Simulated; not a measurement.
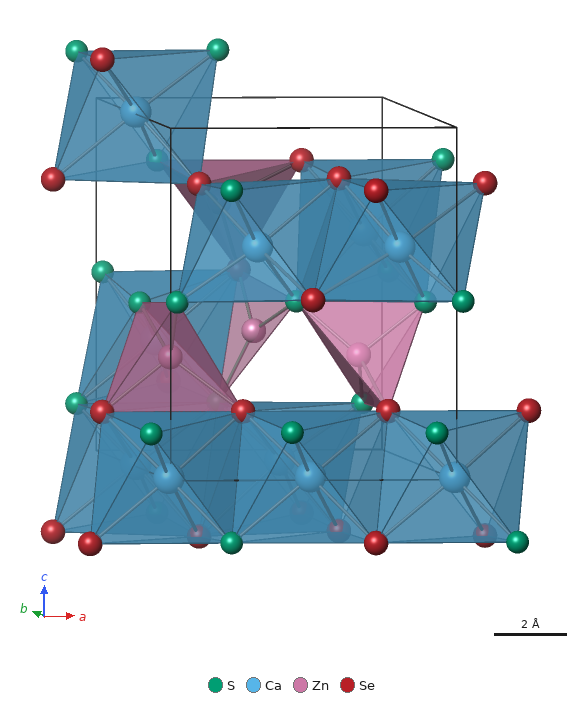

The starting structure (polyhedral view of the cell of the calculation, seen slightly off an axis; polyhedra are completed across the faces of the cell). An atom can appear more than once, as a periodic image.

## Run report: Ca4Zn2Se3S3, geometry relaxation (part 1 of 2)

The run: geometry relaxation of Ca4Zn2Se3S3 (P1, 24 atoms in the cell). Method and program: DFT PBE, scalar-relativistic, plane waves, PAW, no spin polarisation.

The structure was built on a prototype by a generator; it need not be a known phase. It belongs to a series of runs on one base structure; here: elements placed on the rock salt lattice at random, relaxed further on a centred mesh.

The program's output:
```
Engine: dft, aarch64-unknown-linux-gnu
Pseudopotentials: kind: paw
Pseudopotential: S, paw, valence charge 6, recommended cutoff 420 eV (normal), S.paw
Pseudopotential: Ca, paw, valence charge 10, recommended cutoff 420 eV (normal), Ca.paw
Pseudopotential: Zn, paw, valence charge 12, recommended cutoff 420 eV (normal), Zn.paw
Pseudopotential: Se, paw, valence charge 16, recommended cutoff 420 eV (normal), Se.paw
Functional definition: PBE
  parameter kappa = 0.804
  parameter beta = 0.06672455060314922
  exchange = pbe_x(kappa = kappa, mu = beta*pi^2/3)
  correlation = pbe_c(beta = beta)
Crystal: 24 atoms, lattice volume = 580.272 Å³
Basis set: ecut = 420 eV, 11359 PW (Γ), exchange–correlation on 120×108×144 points (8 copies of the dense FFT grid, shifted against one another)
Bands: 156, of which v1, the nominal top of the filled ones, is band 130 counted from 1 (129 counted from 0)
Symmetry: 1 space group operations
k-points: 10 of 18 (time reversal used)
Non-local potential: S, projectors of the file, l = 0: 2, l = 1: 2, l = 2: 2
Non-local potential: Ca, projectors of the file, l = 0: 3, l = 1: 2, l = 2: 2
Non-local potential: Zn, projectors of the file, l = 0: 2, l = 1: 2, l = 2: 3, l = 3: 1
Non-local potential: Se, projectors of the file, l = 0: 2, l = 1: 2, l = 2: 3, l = 3: 1
PAW form: soft (Blöchl's): semilocal exchange-correlation on the pseudo side does not see the compensation charge
PAW one-centre angular grid: S, 110 points (default); XC on 64 Gauss nodes
PAW one-centre angular grid: Ca, 110 points (default); XC on 64 Gauss nodes
PAW one-centre angular grid: Zn, 590 points (default); XC on 64 Gauss nodes
PAW one-centre angular grid: Se, 590 points (default); XC on 64 Gauss nodes
Initial density: superposition of atomic densities (neutral atoms: chi_scale 0, normalization atom), corrected by the library's trained network
Initial wavefunctions: pseudopotential atomic-orbital guess
Functional: x = pbe(κ = 0.804, μ = 0.2195149727645171), c = pbe(β = 0.06672455060314922)
SCF iter   1: F=—  HF=-66074.740303 eV  |F-HF|=—  |Δ(HF+E_count)|=         —  Δρ=9.77e-4  dr2=9.66e-3  ethr=1.77e-3  ⟨swp⟩=9.8  Hψ=7713  notcnv=0  defer=2
preconditioner: auto → Resta (q_TF=auto, 2.387 Å⁻¹)  ε∞=5.0  [insulator: Δε(μ)=2.055 eV  Ē_g=9.000 eV  σ=0.100 eV  W_gap=1.00  n_scr=128 (ndim 8)  ℏωp=18.0 eV  f_vac=0.018  D(μ)=0.00/eV (n_scr^D=0)  ε∞_Penn≈5.0]
SCF iter   2: F=—  HF=-66074.743532 eV  |F-HF|=—  |Δ(HF+E_count)|=   3.23e-3  Δρ=5.92e-4  dr2=3.61e-3  ethr=3.71e-6  ⟨swp⟩=2.0  Hψ=3100  notcnv=0  defer=3
SCF iter   3: F=—  HF=-66074.743371 eV  |F-HF|=—  |Δ(HF+E_count)|=   1.61e-4  Δρ=2.69e-4  dr2=6.35e-4  ethr=1.39e-6  ⟨swp⟩=2.0  Hψ=1832  notcnv=0  defer=3
SCF iter   4: F=—  HF=-66074.743537 eV  |F-HF|=—  |Δ(HF+E_count)|=   1.66e-4  Δρ=1.55e-4  dr2=1.86e-4  ethr=2.44e-7  ⟨swp⟩=2.0  Hψ=2669  notcnv=0  defer=3
SCF iter   5: F=—  HF=-66074.743526 eV  |F-HF|=—  |Δ(HF+E_count)|=   1.10e-5  Δρ=6.24e-5  dr2=3.37e-5  ethr=7.15e-8  ⟨swp⟩=2.0  Hψ=2669  notcnv=0  defer=3
SCF iter   6: F=—  HF=-66074.743486 eV  |F-HF|=—  |Δ(HF+E_count)|=   3.94e-5  Δρ=2.82e-5  dr2=8.93e-6  ethr=1.30e-8  ⟨swp⟩=2.0  Hψ=2419  notcnv=0  defer=3
SCF iter   7: F=—  HF=-66074.743486 eV  |F-HF|=—  |Δ(HF+E_count)|=   5.97e-7  Δρ=1.07e-5  dr2=1.31e-6  ethr=3.43e-9  ⟨swp⟩=2.0  Hψ=2669  notcnv=0  defer=3
SCF iter   8: F=-66074.743486 eV  HF=-66074.743486 eV  |F-HF|=2.62e-8  |Δ(HF+E_count)|=   2.45e-7  Δρ=3.52e-6  dr2=7.58e-8  ethr=3.85e-11  ⟨swp⟩=9.6  Hψ=8298  notcnv=0
SCF 1 converged in 8 iterations: F = -66074.743486 eV  dr2 = 7.58e-8
  greatest PAW one-centre occupation: 1.000 electrons in one spin orbital (limit 2), on the Se atom at site 21 (counted from 0), in its partial waves of l = 2
relax step   1: F+E_penalty+E_count = -66074.74348584 eV  Δ(F+E_penalty+E_count) = +0.000e0 eV  max|allowed force component| = 2.962e-2 eV/Å  Δτ_max = 0.0000 Å  P = +0.064 GPa  Ω = 580.272 Å³  (8 SCF iters, dr2 threshold 1.00e-7 eV, accepted)
Initial density: handed on by an earlier stage of this run
Initial wavefunctions: pseudopotential atomic-orbital guess (no wavefunctions were taken with the density)
iter 1 solved again at ethr=8.75e-7 eV; its pass at ethr=3.10e-3 eV (dr2=2.28e-3 eV) is discarded
SCF iter   1: F=—  HF=-66074.743525 eV  |F-HF|=—  |Δ(HF+E_count)|=         —  Δρ=3.89e-6  dr2=1.03e-7  ethr=8.75e-7  ⟨swp⟩=3.0  Hψ=10978  notcnv=0
eigensolver tolerance schedule: the retry pair's looser diagonalisation over-reported the residual by 22031.80 of it (diagonalisation noise at an unbounded share of the residual, at the tolerance the schedule requests for it); recorded, not acted on — ethr = c·dr2/N_el stays at c = 1.0e-1
preconditioner: auto → Resta (q_TF=auto, 2.387 Å⁻¹)  ε∞=5.0  [insulator: Δε(μ)=2.057 eV  Ē_g=9.005 eV  σ=0.100 eV  W_gap=1.00  n_scr=128 (ndim 8)  ℏωp=18.0 eV  f_vac=0.017  D(μ)=0.00/eV (n_scr^D=0)  ε∞_Penn≈5.0]
SCF iter   2: F=—  HF=-66074.743486 eV  |F-HF|=—  |Δ(HF+E_count)|=   3.89e-5  Δρ=2.56e-6  dr2=5.70e-8  ethr=3.97e-11  ⟨swp⟩=4.1  Hψ=3613  notcnv=0
SCF iter   3: F=—  HF=-66074.743486 eV  |F-HF|=—  |Δ(HF+E_count)|=   2.36e-9  Δρ=1.58e-6  dr2=2.30e-8  ethr=2.19e-11  ⟨swp⟩=2.0  Hψ=2088  notcnv=0
SCF iter   4: F=—  HF=-66074.743486 eV  |F-HF|=—  |Δ(HF+E_count)|=   1.73e-8  Δρ=1.62e-6  dr2=1.46e-8  ethr=8.87e-12  ⟨swp⟩=2.0  Hψ=2240  notcnv=0
SCF iter   5: F=-66074.743486 eV  HF=-66074.743486 eV  |F-HF|=2.71e-9  |Δ(HF+E_count)|=   5.03e-9  Δρ=6.58e-7  dr2=3.93e-9  ethr=3.32e-12  ⟨swp⟩=6.6  Hψ=6495  notcnv=0
SCF 2 converged in 5 iterations: F = -66074.743486 eV  dr2 = 3.93e-9
relax step   2: F+E_penalty+E_count = -66074.74348589 eV  Δ(F+E_penalty+E_count) = -4.472e-8 eV  max|allowed force component| = 2.962e-2 eV/Å  Δτ_max = 0.0000 Å  P = +0.064 GPa  Ω = 580.272 Å³  stress off target by 1.54e-1 GPa  SCF on the basis re-selected at this cell (its energy is not comparable with the rows above)  (5 SCF iters)
```

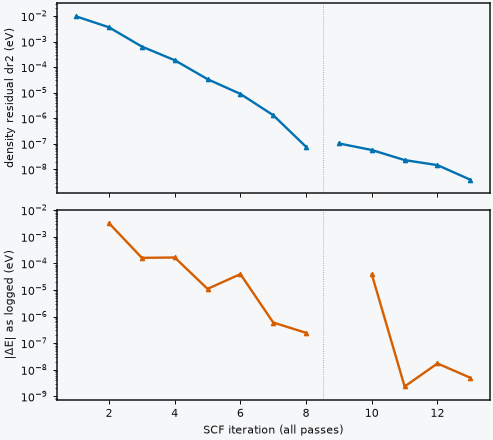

Convergence of the self-consistent field: density residual dr2 and size of the energy change against the SCF iteration. The dotted lines part the SCF passes of the relaxation: geometry steps, rejected trials and re-solves on a re-selected basis. The passes take 8 and 5 iterations.

```
basis re-selected at this cell: Δ(F+E_penalty+E_count) = -4.472e-8 eV, ΔP = +0.000 GPa vs the last step (what re-selecting the basis moved, of the pressure what is left beyond the Pulay correction that the steps carried, after the strain that the cell walked since its last selection, with what the two solves' SCF thresholds leave and, on support functions, any second-order correction that the steps lacked; it is no measure of the basis error at this ecutwfc). This SCF's stress stands 1.54e-1 GPa from its target on what of the cell is left free (relax.cell.stress_tol is 3.00e-1 GPa) and its largest allowed force component is 2.96e-2 eV/Å (relax.f_tol is 4.00e-2 eV/Å): within both
SCF converged after 5 iterations
Free energy (F): -66074.743486 eV
Harris-Foulkes:  -66074.743486 eV  (|F-HF|=2.71e-9)
Internal energy: -66074.743486 eV  (E = F + TS)
E sigma→0 (E₀):  -66074.743486 eV
Fermi energy:    7.253526 eV
--- Per-component energies (eV) ---
  E_band       = -3432.620558
  E_kinetic    = 4110.336203
  E_local      = -30889.320677  (includes V_loc(G=0)·N_el)
  E_nonlocal   = -440.523574
  E_hartree    = 13656.833359
  E_xc         = -2864.184852
  E_vxc        = -2703.658315  (∫ρ·V_xc dr)
  E_paw        = -29250.232921  (= ΣΔE_a)
  E_vpaw       = -823.117084  (= ΣTr[D̂ρ^β])
  E_aug_tail   = -0.005016  (compensation charges beyond the density's cutoff)
  E_ewald      = -20397.646008
  E_smearing   = -0.000000  (= −TS)
  E_closure    = -0.000000  (closes the sum)
  Σ components = -66074.743486   (vs F -66074.743486, Δ=0.00e0)
--- Forces (eV/Å), atoms counted from 1 ---
  atom   1  S     -0.00793267     0.02962352    -0.00032914
  atom   2  S      0.01711074    -0.00041068    -0.01938046
  atom   3  S     -0.00275942     0.01258586    -0.00400323
  atom   4  S      0.00929797    -0.00700313    -0.01491958
  atom   5  S     -0.02737966    -0.02789055     0.00916575
  atom   6  S     -0.01033300    -0.00029060     0.00910582
  atom   7  Ca     0.01564136     0.00564399    -0.00339011
  atom   8  Ca    -0.01733440    -0.00729693    -0.00562428
  atom   9  Ca    -0.00192635     0.00958617     0.00953871
  atom  10  Ca    -0.00750814    -0.00147784     0.00756591
  atom  11  Ca    -0.00313583    -0.00589757    -0.00495286
  atom  12  Ca     0.00360442    -0.00328714    -0.00728171
  atom  13  Ca     0.01104387    -0.00736210    -0.00864797
  atom  14  Ca    -0.00114853    -0.00336712    -0.00317781
  atom  15  Zn    -0.01547450    -0.00059253    -0.00903569
  atom  16  Zn    -0.01067935     0.00412992     0.00747455
  atom  17  Zn     0.01844797    -0.00135037    -0.00865348
  atom  18  Zn     0.00118579    -0.01489295    -0.00003288
  atom  19  Se    -0.00471630     0.02641337     0.01675568
  atom  20  Se     0.00354884    -0.00164097    -0.02683899
  atom  21  Se     0.01168741     0.00139826     0.01766097
  atom  22  Se    -0.00804070     0.01322970     0.02112834
  atom  23  Se     0.01193539    -0.02000145    -0.00131774
  atom  24  Se     0.01486854     0.00015392     0.01919432
  max |Σ_I F_I| component: 4.13e-6 eV/Å
--- Stress (GPa, compression-positive) ---
        0.005214       0.030498       0.068660
        0.030498       0.143047       0.006047
        0.068660       0.006047       0.044840
  P = ⅓ Tr σ = 0.0644 GPa (0.644 kbar)
--- Band table (eV; the first three rows and the last of 10) ---
  k-point 0: bands = ["-40.0038", "-39.9991", "-39.9440", "-39.9338", "-39.9196", "-39.9135", "-39.8925", "-39.8923", "-39.8876", "-39.8867", "-39.8771", "-39.8631", "-39.8561", "-39.8391", "-39.8329", "-39.8284", "-39.8215", "-39.8212", "-39.8170", "-39.8128", "-39.6746", "-39.6730", "-39.6630", "-39.6592", "-39.6541", "-39.6277", "-39.6100", "-39.5987", "-39.5508", "-39.5468", "-33.8501", "-33.7153", "-33.6409", "-33.6299", "-33.6264", "-33.4848", "-33.4769", "-33.3823", "-14.8978", "-14.8806", "-14.8537", "-14.7769", "-14.7734", "-14.7463", "-14.7137", "-14.7093", "-14.6805", "-14.6694", "-14.6681", "-14.6559", "-14.6483", "-14.6392", "-14.6296", "-14.5588", "-14.5337", "-14.5201", "-14.5130", "-14.5117", "-14.4851", "-14.4510", "-14.4271", "-14.4193", "-5.9210", "-5.4707", "-5.3694", "-5.2503", "-5.1957", "-5.1732", "-5.1568", "-5.1176", "-5.0032", "-4.9811", "-4.8742", "-4.8694", "-0.0984", "-0.0246", "0.0182", "0.0349", "0.0538", "0.1092", "0.1172", "0.1223", "0.1298", "0.1395", "0.1495", "0.1502", "0.1545", "0.1674", "0.1704", "0.3264", "0.3533", "0.3625", "0.3759", "0.3930", "1.7205", "1.8537", "2.2452", "2.3952", "3.0290", "3.2146", "3.2310", "3.3077", "3.3554", "3.4190", "3.5136", "4.0026", "4.2237", "4.4135", "4.5240", "4.6560", "4.7117", "4.7417", "4.7788", "4.8444", "4.8511", "4.8780", "4.9426", "5.0834", "5.1483", "5.2017", "5.2458", "5.2979", "5.4132", "5.4440", "5.4920", "5.5871", "5.7015", "6.0252", "6.0863", "6.2252", "8.2818", "8.6601", "8.7545", "8.7770", "8.8537", "9.3194", "9.6027", "9.8464", "10.0077", "10.1484", "10.2679", "10.3631", "10.5629", "10.6189", "10.7451", "10.8532", "10.9034", "10.9851", "11.0395", "11.1039", "11.1947", "11.2710", "11.3524", "11.4384", "11.4914", "11.5757"]
  k-point 1: bands = ["-40.0038", "-39.9991", "-39.9440", "-39.9338", "-39.9196", "-39.9135", "-39.8925", "-39.8923", "-39.8876", "-39.8867", "-39.8771", "-39.8631", "-39.8561", "-39.8391", "-39.8329", "-39.8284", "-39.8215", "-39.8212", "-39.8170", "-39.8128", "-39.6746", "-39.6730", "-39.6630", "-39.6592", "-39.6541", "-39.6277", "-39.6100", "-39.5987", "-39.5508", "-39.5468", "-33.8501", "-33.7153", "-33.6409", "-33.6299", "-33.6264", "-33.4848", "-33.4769", "-33.3823", "-14.8979", "-14.8807", "-14.8537", "-14.7770", "-14.7734", "-14.7462", "-14.7137", "-14.7092", "-14.6812", "-14.6699", "-14.6681", "-14.6550", "-14.6480", "-14.6391", "-14.6294", "-14.5588", "-14.5332", "-14.5198", "-14.5131", "-14.5121", "-14.4851", "-14.4512", "-14.4273", "-14.4196", "-5.8060", "-5.6889", "-5.3357", "-5.2705", "-5.1942", "-5.1658", "-5.1193", "-5.1076", "-4.9858", "-4.9537", "-4.8831", "-4.8660", "-0.0992", "-0.0261", "0.0176", "0.0306", "0.0583", "0.1097", "0.1183", "0.1252", "0.1275", "0.1396", "0.1445", "0.1501", "0.1598", "0.1661", "0.1738", "0.3258", "0.3530", "0.3623", "0.3747", "0.3924", "1.6310", "1.8708", "2.2027", "2.3569", "2.8752", "3.0240", "3.3322", "3.4008", "3.5347", "3.6520", "3.7770", "4.1279", "4.2906", "4.3923", "4.4941", "4.5740", "4.6919", "4.7272", "4.7631", "4.8030", "4.8620", "4.8868", "4.9447", "4.9982", "5.0214", "5.1396", "5.2177", "5.3331", "5.3920", "5.4427", "5.5436", "5.6242", "5.6724", "5.7956", "5.9378", "6.0111", "8.6938", "8.9426", "8.9951", "9.1611", "9.2199", "9.3586", "9.5872", "9.6569", "9.7685", "9.8507", "10.1172", "10.2877", "10.3388", "10.5324", "10.6038", "10.7790", "10.9296", "10.9376", "11.0403", "11.0507", "11.2210", "11.2452", "11.3341", "11.4818", "11.5124", "11.5617"]
```

The PBE cell relaxation behind this (24 atoms in its input) needed 72 s of wall time on 4 threads of Arm Neoverse V2, with a peak memory of 2.3 GiB. Launch command: `dft run input.yaml --threads 4 --pin off --max-ram 9216MiB --backend cpu --events-out ev --progress --plain --runs-dir out`. The host was shared with other jobs. The program was a development build.
